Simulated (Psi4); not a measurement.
**Run report: AlSbH3F, energy and gradient calculation**

System: AlSbH3F.
Method: TPSSh/def2-SVP, RKS, core potentials def2 (Psi4 1.11).

A bond length was changed on purpose from its optimised value.

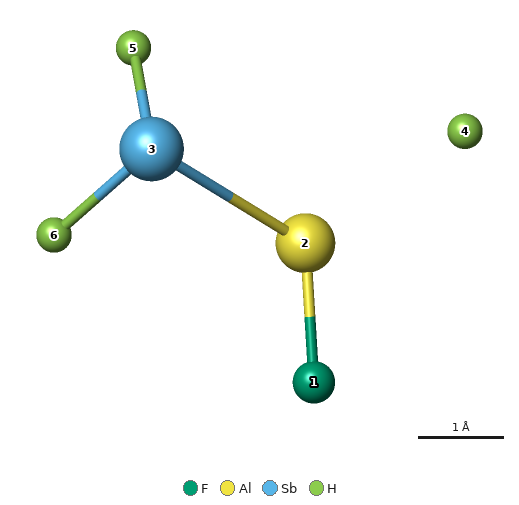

**Figure 1.** The input geometry (ball-and-stick view, seen at a tilt; atoms are numbered from 1 in the order of the input). Sticks mark near contacts.

**Summary**

```csv
quantity,value
outcome,converged
total energy,−584.059718 hartree
basis functions,73
largest force,2.207 eV/Å
HOMO,−6.07 eV
LUMO,−3.14 eV
dipole moment,3.25 D
hardware,"1 thread of Intel Xeon @ 2.50GHz (Skylake/Cascade Lake), 189 GiB of memory available, shared host"
wall time,68 s
peak memory,1.6 GiB
```

**Input file (input.json)**
```
{
  "schema_name": "qcschema_input",
  "schema_version": 1,
  "molecule": {
    "schema_name": "qcschema_molecule",
    "schema_version": 2,
    "symbols": ["F", "Al", "Sb", "H", "H", "H"],
    "geometry": [-1.71517968, -1.93368493, 4.44435806, -0.24402789, -0.81288837, 1.92705388, 2.80976952, 3.0478221, 2.69163707, -1.1240091, -3.40282983, -2.70552089, 1.98244743, 4.15954798, -0.22742287, 0.32610248, 4.57698848, 4.07737324],
    "molecular_charge": 0,
    "molecular_multiplicity": 1,
    "fix_symmetry": "c1",
    "fix_com": true,
    "fix_orientation": true
  },
  "driver": "gradient",
  "model": {
    "method": "tpssh",
    "basis": "def2-SVP"
  },
  "keywords": {
    "reference": "rks",
    "puream": true,
    "e_convergence": 1e-09,
    "d_convergence": 1e-08,
    "scf_type": "pk",
    "dft_radial_points": 99,
    "dft_spherical_points": 590,
    "scf_properties": ["WIBERG_LOWDIN_INDICES", "MULLIKEN_CHARGES", "LOWDIN_CHARGES"]
  }
}
```

Launched with:
```bash
psi4 --qcschema input.json -n 1 --memory 2200MB
```

**Log**
```
Psi4 1.11 release

gradient() will perform analytic gradient computation.

   => Loading Basis Set <=

    Name: DEF2-SVP
    Role: ORBITAL
    Keyword: BASIS

    !!!  WARNING: ECP capability is in beta. Please check occupations closely.  !!!

         ---------------------------------------------------------
                                   SCF
                              RKS Reference
                        1 Threads,   2098 MiB Core
         ---------------------------------------------------------

  ==> Geometry <==

    Molecular point group: c1
    Full point group: C1

    Geometry (in Bohr), charge = 0, multiplicity = 1:

       Center              X                  Y                   Z               Mass
    ------------   -----------------  -----------------  -----------------  -----------------
         F           -1.715179680000    -1.933684930000     4.444358060000    18.998403162730
         AL          -0.244027890000    -0.812888370000     1.927053880000    26.981538530000
         SB           2.809769520000     3.047822100000     2.691637070000   120.903812000000
         H           -1.124009100000    -3.402829830000    -2.705520890000     1.007825032230
         H            1.982447430000     4.159547980000    -0.227422870000     1.007825032230
         H            0.326102480000     4.576988480000     4.077373240000     1.007825032230

  Running in c1 symmetry.

  Rotational constants: A =      0.09458  B =      0.01984  C =      0.01654 [cm^-1]
  Rotational constants: A =   2835.49098  B =    594.91304  C =    495.78961 [MHz]
  Nuclear repulsion =  154.855924340457619

  Charge       = 0
  Multiplicity = 1
  Electrons    = 48
  Nalpha       = 24
  Nbeta        = 24

  ==> Algorithm <==

  SCF Algorithm Type is PK.
  DIIS enabled.
  MOM disabled.
  Fractional occupation disabled.
  Guess Type is SAD.
  Energy threshold   = 1.00e-09
  Density threshold  = 1.00e-08
  Integral threshold = 1.00e-12

  ==> Primary Basis <==

  Basis Set: DEF2-SVP
    Blend: DEF2-SVP
    Number of shells: 33
    Number of basis functions: 73
    Number of Cartesian functions: 77
    Spherical Harmonics?: true
    Max angular momentum: 2

  Core potential: DEF2-SVP
    Number of shells: 4
    Number of ECP primitives: 18
    Number of ECP core electrons: 28
    Max angular momentum: 3

  ==> DFT Potential <==

   => LibXC <=

    Version 7.1.2

   => Composite Functional: TPSSH <=

    TPSSh Hyb-GGA Exchange-Correlation Functional

    Deriv               =              1
    GGA                 =           TRUE
    Meta                =           TRUE

    Exchange Hybrid     =           TRUE
    MP2 Hybrid          =          FALSE

   => Exchange Functionals <=

    0.9000   Tao, Perdew, Staroverov & Scuseria

   => Exact (HF) Exchange <=

    0.1000               HF

   => Correlation Functionals <=

    1.0000   Tao, Perdew, Staroverov & Scuseria

   => LibXC Density Thresholds  <==

    XC_HYB_MGGA_XC_TPSSH:  1.00E-15

   => Molecular Quadrature <=

    Radial Scheme          =       TREUTLER
    Pruning Scheme         =           NONE
    Nuclear Scheme         =       TREUTLER

    Blocking Scheme        =         OCTREE
    BS radius alpha        =              1
    Pruning alpha          =              1
    Radial Points          =             99
    Spherical Points       =            590
    Total Points           =         333737
    Total Blocks           =           2453
    Max Points             =            256
    Max Functions          =             72
    Weights Tolerance      =       1.00E-15

  ==> Integral Setup <==

  Using in-core PK algorithm.
   Calculation information:
      Number of atoms:                   6
      Number of AO shells:              33
      Number of primitives:             68
      Number of atomic orbitals:        77
      Number of basis functions:        73

      Integral cutoff                 1.00e-12
      Number of threads:                 1

  Performing in-core PK
  Using 7298102 doubles for integral storage.
  We computed 132164 shell quartets total.
  Whereas there are 157641 unique shell quartets.

  ==> DiskJK: Disk-Based J/K Matrices <==

    J tasked:                  Yes
    K tasked:                  Yes
    wK tasked:                  No
    Memory [MiB]:              311
    Schwarz Cutoff:          1E-12

  Cached 100.0% of DFT collocation blocks in 1.233 [GiB].

  Minimum eigenvalue in the overlap matrix is 1.1832328355E-02.
  Reciprocal condition number of the overlap matrix is 2.8272058102E-03.
    Using symmetric orthogonalization.

  ==> Pre-Iterations <==

  SCF Guess: Superposition of Atomic Densities via on-the-fly atomic UHF (no occupation information).

   -------------------------
    Irrep   Nso     Nmo
   -------------------------
     A         73      73
   -------------------------
    Total      73      73
   -------------------------

  ==> Iterations <==

                        Total Energy        Delta E     RMS |[F,P]|

   @RKS iter SAD:  -582.00049001809032   -5.82000e+02   0.00000e+00
   @RKS iter   1:  -583.88675520131051   -1.88627e+00   8.05513e-03 ADIIS/DIIS
   @RKS iter   2:  -583.47678597090737    4.09969e-01   1.53559e-02 ADIIS/DIIS
   @RKS iter   3:  -584.04319715797089   -5.66411e-01   2.19912e-03 ADIIS/DIIS
   @RKS iter   4:  -584.05652855623714   -1.33314e-02   8.07383e-04 ADIIS/DIIS
   @RKS iter   5:  -584.05780075198345   -1.27220e-03   4.93942e-04 ADIIS/DIIS
   @RKS iter   6:  -584.05941154457491   -1.61079e-03   1.82084e-04 ADIIS/DIIS
   @RKS iter   7:  -584.05971307946902   -3.01535e-04   3.52280e-05 DIIS
   @RKS iter   8:  -584.05971807775484   -4.99829e-06   4.85419e-06 DIIS
   @RKS iter   9:  -584.05971821973571   -1.41981e-07   1.34334e-06 DIIS
   @RKS iter  10:  -584.05971822902791   -9.29219e-09   3.46382e-07 DIIS
   @RKS iter  11:  -584.05971822960555   -5.77643e-10   3.66212e-08 DIIS
   @RKS iter  12:  -584.05971822961135   -5.79803e-12   1.36532e-08 DIIS
   @RKS iter  13:  -584.05971822961214   -7.95808e-13   3.35410e-09 DIIS
  Energy and wave function converged.

  ==> Post-Iterations <==

   Electrons on quadrature grid:
      Ntotal   =   47.9999957420 ; deviation = -4.258e-06

    Orbital Energies [Eh]
    ---------------------

    Doubly Occupied:

       1A    -55.981528     2A    -24.589614     3A     -5.656012
       4A     -4.150446     5A     -3.897024     6A     -3.895981
       7A     -3.892655     8A     -2.700183     9A     -2.695629
      10A     -2.694626    11A     -1.277397    12A     -1.277176
      13A     -1.275066    14A     -1.273237    15A     -1.271974
      16A     -1.111982    17A     -0.580915    18A     -0.448605
      19A     -0.396333    20A     -0.396001    21A     -0.357938
      22A     -0.324591    23A     -0.288601    24A     -0.222987

    Virtual:

      25A     -0.115507    26A     -0.076298    27A     -0.041979
      28A     -0.009270    29A      0.018159    30A      0.036214
      31A      0.143199    32A      0.218732    33A      0.240670
      34A      0.244000    35A      0.267005    36A      0.283785
      37A      0.294741    38A      0.298222    39A      0.340449
      40A      0.358777    41A      0.388685    42A      0.403648
      43A      0.436220    44A      0.449231    45A      0.494743
      46A      0.525385    47A      0.581385    48A      0.599016
      49A      0.668102    50A      0.747486    51A      0.793263
      52A      1.237543    53A      1.243344    54A      1.278389
      55A      1.395175    56A      1.471350    57A      1.483458
      58A      1.493813    59A      1.548967    60A      1.573342
      61A      1.610985    62A      1.688461    63A      1.862086
      64A      1.876629    65A      3.067949    66A      3.068631
      67A      3.133213    68A      3.142989    69A      3.421097
      70A     18.292300    71A     18.375062    72A     18.457492
      73A     54.553085

    Final Occupation by Irrep:
              A
    DOCC [    24 ]
    NA   [    24 ]
    NB   [    24 ]

  @RKS Final Energy:  -584.05971822961214

   => Energetics <=

    Nuclear Repulsion Energy =            154.8559243404576193
    One-Electron Energy =               -1206.0712143577925417
    Two-Electron Energy =                 511.8397129233454734
    DFT Exchange-Correlation Energy =     -44.6841411356227596
    Empirical Dispersion Energy =           0.0000000000000000
    VV10 Nonlocal Energy =                  0.0000000000000000
    Total Energy =                       -584.0597182296121446

Computation Completed

Properties will be evaluated at   0.000000,   0.000000,   0.000000 [a0]

Properties computed using the SCF density matrix

 Multipole Moments:

 ------------------------------------------------------------------------------------
     Multipole            Electronic (a.u.)      Nuclear  (a.u.)        Total (a.u.)
 ------------------------------------------------------------------------------------

 L = 1.  Multiply by 2.5417464519 to convert [e a0] to [Debye]
 Dipole X            :        -46.5327191           47.2002601            0.6675410
 Dipole Y            :        -46.5139683           47.4629017            0.9489335
 Dipole Z            :       -127.5621834          128.1030051            0.5408216
 Magnitude           :                                                    1.2800679

 ------------------------------------------------------------------------------------
  Mulliken Charges: (a.u.)
   Center  Symbol    Alpha    Beta     Spin     Total
       1     F     4.68408  4.68408  0.00000 -0.36816
       2    AL     6.18777  6.18777  0.00000  0.62447
       3    SB    11.50043 11.50043  0.00000 -0.00086
       4     H     0.59828  0.59828  0.00000 -0.19657
       5     H     0.51388  0.51388  0.00000 -0.02776
       6     H     0.51556  0.51556  0.00000 -0.03112

   Total alpha = 24.00000, Total beta = 24.00000, Total charge =  0.00000

  Lowdin Charges: (a.u.)
   Center  Symbol    Alpha    Beta     Spin     Total
       1     F     4.60223  4.60223  0.00000 -0.20446
       2    AL     6.32045  6.32045  0.00000  0.35909
       3    SB    11.43274 11.43274  0.00000  0.13453
       4     H     0.59287  0.59287  0.00000 -0.18574
       5     H     0.52578  0.52578  0.00000 -0.05157
       6     H     0.52592  0.52592  0.00000 -0.05185

  Total alpha = 24.00000, Total beta = 24.00000, Total charge =  0.00000

  Wiberg Bond Indices using Orthogonal Lowdin Orbitals:

  Irrep: 1 Size: 6 x 6

                 1                   2                   3                   4                   5

    1     0.00000000000000     1.34924491959696     0.03207084086857     0.03504225557909     0.00272255502860
    2     1.34924491959696     0.00000000000000     1.09699251439367     0.79609990202476     0.04032556496090
    3     0.03207084086857     1.09699251439367     0.00000000000000     0.12979719874036     1.00552512173959
    4     0.03504225557909     0.79609990202476     0.12979719874036     0.00000000000000     0.00189478199592
    5     0.00272255502860     0.04032556496090     1.00552512173959     0.00189478199592     0.00000000000000
    6     0.00240940091111     0.04203549969717     1.00208575360366     0.00458416564401     0.00813954537840

                 6

    1     0.00240940091111
    2     0.04203549969717
    3     1.00208575360366
    4     0.00458416564401
    5     0.00813954537840
    6     0.00000000000000

  Atomic Valences:

 #  #
 Irrep: 1
      1:    1.421489971984339
      2:    3.324698400673465
      3:    3.266471429345857
      4:    0.967418303984137
      5:    1.058607569103400
      6:    1.059254365234342

	total time  =         50 seconds =       0.83 minutes

         ------------------------------------------------------------
                                   SCF GRAD
         ------------------------------------------------------------

  ==> Geometry <==

    Molecular point group: c1
    Full point group: C1

    Geometry (in Bohr), charge = 0, multiplicity = 1:

       Center              X                  Y                   Z               Mass
    ------------   -----------------  -----------------  -----------------  -----------------
         F           -1.715179680000    -1.933684930000     4.444358060000    18.998403162730
         AL          -0.244027890000    -0.812888370000     1.927053880000    26.981538530000
         SB           2.809769520000     3.047822100000     2.691637070000   120.903812000000
         H           -1.124009100000    -3.402829830000    -2.705520890000     1.007825032230
         H            1.982447430000     4.159547980000    -0.227422870000     1.007825032230
         H            0.326102480000     4.576988480000     4.077373240000     1.007825032230

  Nuclear repulsion =  154.855924340457619

  ==> Basis Set <==

  Basis Set: DEF2-SVP
    Blend: DEF2-SVP
    Number of shells: 33
    Number of basis functions: 73
    Number of Cartesian functions: 77
    Spherical Harmonics?: true
    Max angular momentum: 2

  Core potential: DEF2-SVP
    Number of shells: 4
    Number of ECP primitives: 18
    Number of ECP core electrons: 28
    Max angular momentum: 3

  ==> DirectJKGrad: Integral-Direct SCF Gradients <==

    Gradient:                    1
    J tasked:                  Yes
    K tasked:                  Yes
    wK tasked:                  No
    Integrals threads:           1
    Schwarz Cutoff:          1E-12

  ==> DFT Potential <==

   => LibXC <=

    Version 7.1.2

   => Composite Functional: TPSSH <=

    TPSSh Hyb-GGA Exchange-Correlation Functional

    Deriv               =              1
    GGA                 =           TRUE
    Meta                =           TRUE

    Exchange Hybrid     =           TRUE
    MP2 Hybrid          =          FALSE

   => Exchange Functionals <=

    0.9000   Tao, Perdew, Staroverov & Scuseria

   => Exact (HF) Exchange <=

    0.1000               HF

   => Correlation Functionals <=

    1.0000   Tao, Perdew, Staroverov & Scuseria

   => LibXC Density Thresholds  <==

    XC_HYB_MGGA_XC_TPSSH:  1.00E-15

   => Molecular Quadrature <=

    Radial Scheme          =       TREUTLER
    Pruning Scheme         =           NONE
    Nuclear Scheme         =       TREUTLER

    Blocking Scheme        =         OCTREE
    BS radius alpha        =              1
    Pruning alpha          =              1
    Radial Points          =             99
    Spherical Points       =            590
    Total Points           =         333737
    Total Blocks           =           2453
    Max Points             =            256
    Max Functions          =             72
    Weights Tolerance      =       1.00E-15

  -Total Gradient:
     Atom            X                  Y                   Z
    ------   -----------------  -----------------  -----------------
       1        0.005567563305     0.005451988604    -0.006714327918
       2        0.003976310199     0.016196817132     0.039548205367
       3       -0.005757116446    -0.000627471351     0.000989261413
       4       -0.006616551950    -0.019104274945    -0.034297707361
       5        0.000128733003    -0.001189349871     0.001385833860
       6        0.002685566823    -0.000775764656    -0.000814327282

	total time  =         14 seconds =       0.23 minutes

    Psi4 run time: 0:01:04.51
```

**File result.json**
```
{
 "driver": "gradient",
 "model": {
  "method": "tpssh",
  "basis": "def2-SVP"
 },
 "success": true,
 "return_result": [0.005567563304695405, 0.005451988604457655, -0.006714327917633656, 0.003976310198529509, 0.01619681713231049, 0.039548205366955635, -0.005757116445713195, -0.0006274713510631552, 0.000989261413386358, -0.006616551950261965, -0.019104274945442055, -0.034297707360576454, 0.00012873300324690168, -0.0011893498713468481, 0.001385833860072655, 0.002685566822722349, -0.0007757646558011408, -0.0008143272823057518],
 "properties": {
  "calcinfo_nbasis": 73,
  "calcinfo_nmo": 73,
  "calcinfo_nalpha": 24,
  "calcinfo_nbeta": 24,
  "calcinfo_natom": 6,
  "nuclear_repulsion_energy": 154.85592434045762,
  "return_energy": -584.0597182296121,
  "return_gradient": [0.005567563304695405, 0.005451988604457655, -0.006714327917633656, 0.003976310198529509, 0.01619681713231049, 0.039548205366955635, -0.005757116445713195, -0.0006274713510631552, 0.000989261413386358, -0.006616551950261965, -0.019104274945442055, -0.034297707360576454, 0.00012873300324690168, -0.0011893498713468481, 0.001385833860072655, 0.002685566822722349, -0.0007757646558011408, -0.0008143272823057518],
  "scf_one_electron_energy": -1206.0712143577925,
  "scf_two_electron_energy": 511.8397129233455,
  "scf_xc_energy": -44.68414113562276,
  "scf_dipole_moment": [0.667540978857609, 0.9489334705383712, 0.5408216271280963],
  "scf_total_energy": -584.0597182296121,
  "scf_total_gradient": [0.005567563304695405, 0.005451988604457655, -0.006714327917633656, 0.003976310198529509, 0.01619681713231049, 0.039548205366955635, -0.005757116445713195, -0.0006274713510631552, 0.000989261413386358, -0.006616551950261965, -0.019104274945442055, -0.034297707360576454, 0.00012873300324690168, -0.0011893498713468481, 0.001385833860072655, 0.002685566822722349, -0.0007757646558011408, -0.0008143272823057518],
  "scf_iterations": 13
 }
}
```

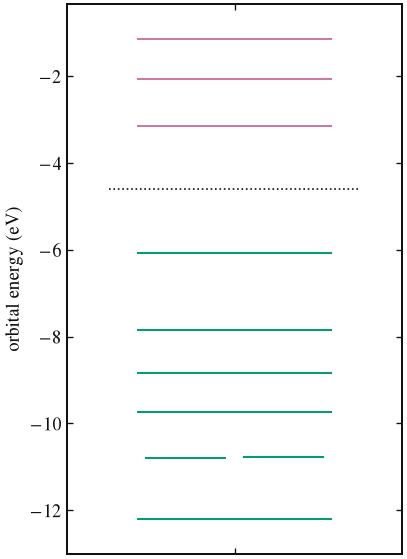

**Figure 2.** Orbital energies near the frontier; the dotted line parts filled from empty levels, and levels within 0.02 eV of each other stand side by side. Highest filled −6.07 eV, lowest empty −3.14 eV, 2.93 eV apart.

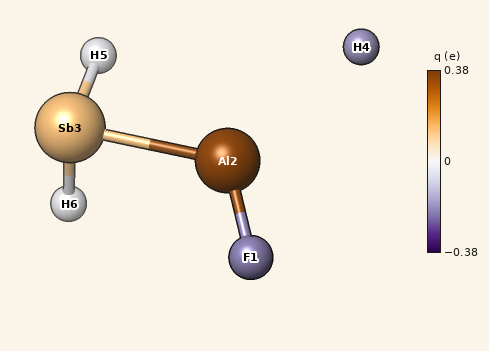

**Figure 3.** Löwdin charges, as the colour of each atom (ball-and-stick view, seen at a tilt; atoms are numbered from 1 in the order of the input). By element: F −0.20, Al +0.36, Sb +0.13 and H −0.19 to −0.05 e.
